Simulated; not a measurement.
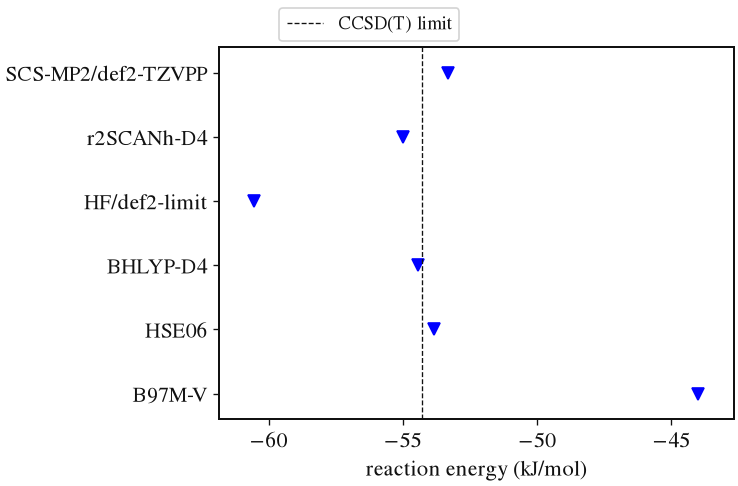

Electronic reaction energy of BSiH₃SeO ([SeH][SiH]1BO1) + AlH₂F ([F][AlH2]) → AlH₂SeF ([F][AlH][SeH]) + BSiH₃O (B1O[SiH2]1) (SMILES in brackets) at several levels (functionals in def2-TZVPP unless a basis is named), isolated molecules at PBE0-D4 triple-zeta geometries, minima by their frequencies, no zero-point or thermal terms. The line is frozen-core CCSD(T) at the basis limit (MP2 extrapolated from triple and quadruple zeta, plus CCSD(T) less MP2 in a smaller set). No dispersion term is added to HSE06. The distance of SCS-MP2/def2-TZVPP to the limit includes basis error.

### What range do the values span, the line included?

From −60.5 kJ/mol (HF/def2-limit) to −44.0 kJ/mol (B97M-V).

### Which level comes closest to the line (CCSD(T) limit), and which misses most?

Closest BHLYP-D4 (−54.4 kJ/mol), against −54.3 kJ/mol; farthest B97M-V (−44.0 kJ/mol).

Note: no scalar relativity up to krypton; outer-core shells are correlated without core-valence functions, which makes the correlated values less sure.
